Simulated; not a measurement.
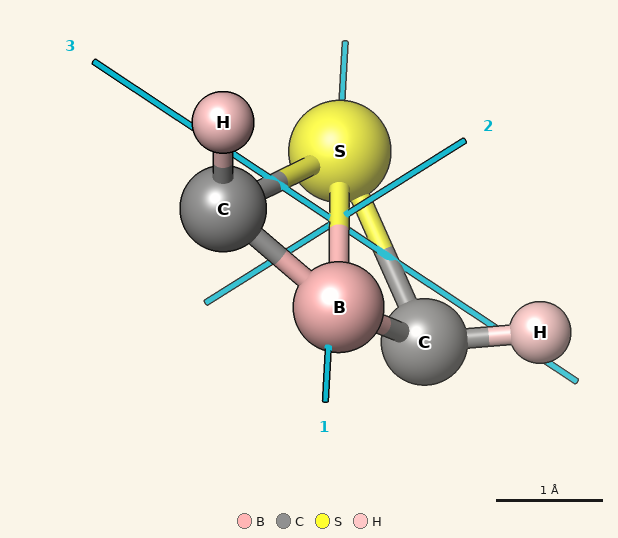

The three principal axes of inertia are drawn and numbered. Atoms fade into the background with distance from the viewer. State: charge −1, singlet. Computed geometry: PBE-D4/def2-SVPD optimisation. No frequency run is at hand to confirm it as a minimum. Masses are those of the most abundant isotopes; constants are for the rigid equilibrium geometry.

Which line is the a axis (least moment of inertia), which b and which c?

Answer. a is line 3, b is line 1, c is line 2; the moments are 48.4, 53.3, 99.0 u Å².

Classify the rotor and give the rotational constants (cm⁻¹).

Answer. An asymmetric top (Cs): A = 0.348, B = 0.316, C = 0.170 cm⁻¹. Ray's parameter κ is 0.64, nearer the oblate limit.

Timing: the calculation behind this (6 atoms in its input) took 11 s on 2 threads of Intel Xeon Platinum 8559C. The host was shared with other jobs. The program was a development build.
